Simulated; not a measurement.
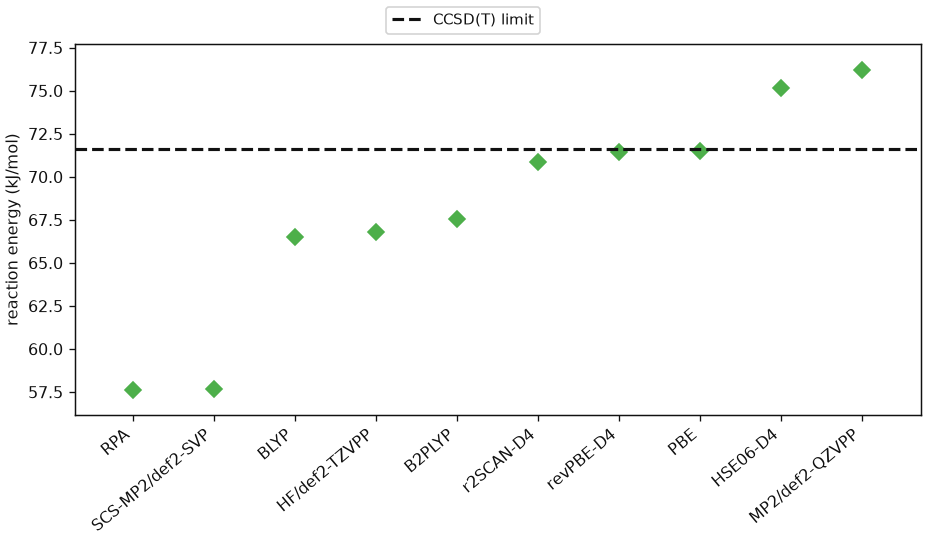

Electronic reaction energy of CH₄ClGeI ([CH3][GeH]([Cl])[I]) + NH₃ (N) → CH₆ClGeN ([CH3][GeH]([NH2])[Cl]) + HI (I) (SMILES in brackets) at several levels (functionals in def2-TZVPP unless a basis is named), isolated molecules at PBE0-D4 triple-zeta geometries, minima by their frequencies, no zero-point or thermal terms. The line is frozen-core CCSD(T) at the basis limit (MP2 extrapolated from triple and quadruple zeta, plus CCSD(T) less MP2 in a smaller set). RPA and B2PLYP hold a correlation term that converges slowly with the basis, so part of the distance to the limit is basis error. No dispersion term is added to BLYP, B2PLYP and PBE. The distance of SCS-MP2/def2-SVP and MP2/def2-QZVPP to the limit includes basis error. Core potentials past Kr. The limit lies 9.3 kJ/mol from CCSD(T)/def2-TZVPP, so the line itself is uncertain by a part of that.

Q: Which level comes closest to the line (CCSD(T) limit), and which misses most?

A: Closest PBE (71.5 kJ/mol), against 71.6 kJ/mol; farthest RPA (57.6 kJ/mol).

Q: Give the values.

A:
| level | kJ/mol | less CCSD(T) limit |
| --- | --- | --- |
| RPA | 57.6 | −14.0 |
| SCS-MP2/def2-SVP | 57.7 | −14.0 |
| BLYP | 66.5 | −5.1 |
| HF/def2-TZVPP | 66.8 | −4.8 |
| B2PLYP | 67.5 | −4.1 |
| r2SCAN-D4 | 70.8 | −0.8 |
| revPBE-D4 | 71.4 | −0.2 |
| PBE | 71.5 | −0.1 |
| HSE06-D4 | 75.2 | 3.6 |
| MP2/def2-QZVPP | 76.2 | 4.6 |
| CCSD(T) limit | 71.6 | 0.0 |

Known limits of this run: no scalar relativity up to krypton; outer-core shells are correlated without core-valence functions, which makes the correlated values less sure; spin-orbit coupling is left out, and with I it can shift these values.
